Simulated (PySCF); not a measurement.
# Atomic calculation, with input and output: Sb

- system: Sb, configuration 1s2 2s2 2p6 3s2 3p6 3d10 4s2 4p6 4d10 5s1 5p3 6s1, multiplicity 6.
- method: unrestricted BLYP, def2-QZVPPD with ECP28, scalar-relativistic core potential (PySCF)

Input:
```python
from pyscf import gto, scf, dft, mp, cc
mol = gto.M(atom="Sb 0 0 0", charge=0, spin=5, symmetry="D2h",
            basis="def2-QZVPPD",
            ecp="def2-QZVPPD")
mf = dft.UKS(mol, xc="BLYP")
mf.irrep_nelec = {'Ag': (5, 3), 'B1g': (1, 1), 'B2g': (1, 1), 'B3g': (1, 1), 'B1u': (2, 1), 'B2u': (2, 1), 'B3u': (2, 1)}
mf.kernel()
```

The script is an equivalent of what the driver set up; the driver started from orbitals of its own, so the log can be shorter than this script's would be, and it computed the properties (radii, ⟨L²⟩, response) afterwards. It held the occupations shell by shell, which the script's counts by irreducible representation don't always enforce.

The program's output (extracts):
```
damping factor = 0
level_shift factor = 0
DIIS = <class 'pyscf.scf.diis.CDIIS'>
diis_start_cycle = 1
diis_space = 10
diis_damp = 0
SCF conv_tol = 1e-09
SCF conv_tol_grad = None
number electrons alpha = 14  beta = 9
XC functionals = BLYP
    A. D. Becke.,  Phys. Rev. A 38, 3098 (1988)
    C. Lee, W. Yang, and R. G. Parr.,  Phys. Rev. B 37, 785 (1988)
    B. Miehlich, A. Savin, H. Stoll, and H. Preuss.,  Chem. Phys. Lett. 157, 200 (1989)
cycle= 1 E= -239.707122369632  delta_E= -0.00848  |g|= 0.0484  |ddm|= 1.21
cycle= 2 E= -239.707313667054  delta_E= -0.000191  |g|= 0.0369  |ddm|= 0.122
cycle= 3 E= -239.707564971406  delta_E= -0.000251  |g|= 0.00206  |ddm|= 0.0277
cycle= 4 E= -239.707567294607  delta_E= -2.32e-06  |g|= 0.000196  |ddm|= 0.0378
cycle= 5 E= -239.707567324585  delta_E= -3e-08  |g|= 4.71e-06  |ddm|= 0.00447
cycle= 6 E= -239.707567324632  delta_E= -4.68e-11  |g|= 2.37e-07  |ddm|= 0.000372
converged SCF energy = -239.707567324632  <S^2> = 8.7508797  2S+1 = 6.0002932
```

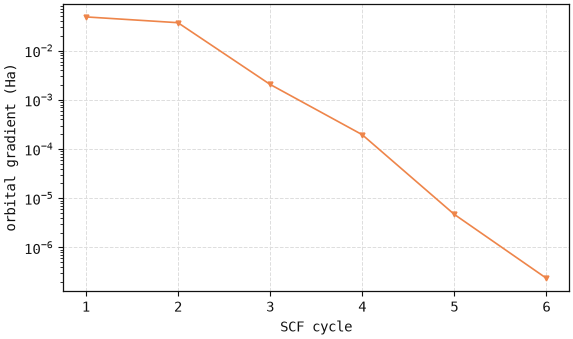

Figure 1. Convergence: orbital gradient against the SCF cycle. The residual falls at every step. It goes from 0.048 to 2.4×10⁻⁷ in 6 steps.

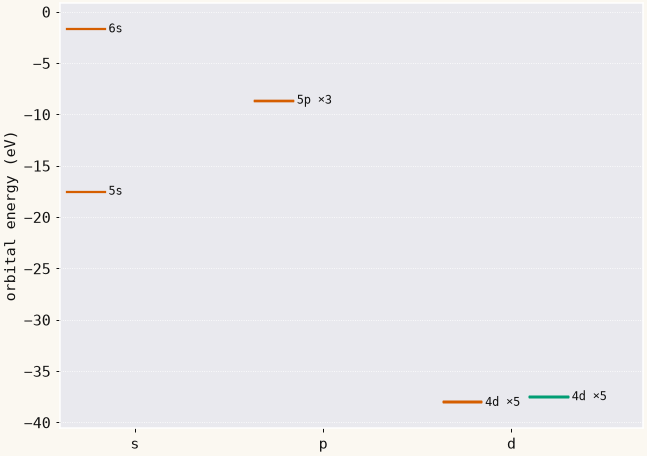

Figure 2. Orbital energies of the mean field, from the top down to −38.0 eV, by angular momentum, α spin at the left of each column and β at the right; ×n counts the orbitals under one label. Empty levels that the record names by l alone aren't drawn. The highest filled orbital is 6s α at −1.70 eV, the lowest empty one s β at −15.1 eV.

Results in brief:

```
                                                quantity                      value
                                                 outcome                  converged
total energy (valence electrons, under a core potential)        −239.707567 hartree
                                                    ⟨S²⟩                      8.751
                                          SCF iterations                          6
                                                hardware  1 CPU thread, shared host
                                                CPU time    2.1 s (integrals apart)
```

Remarks:

This is not the ground configuration of the species.
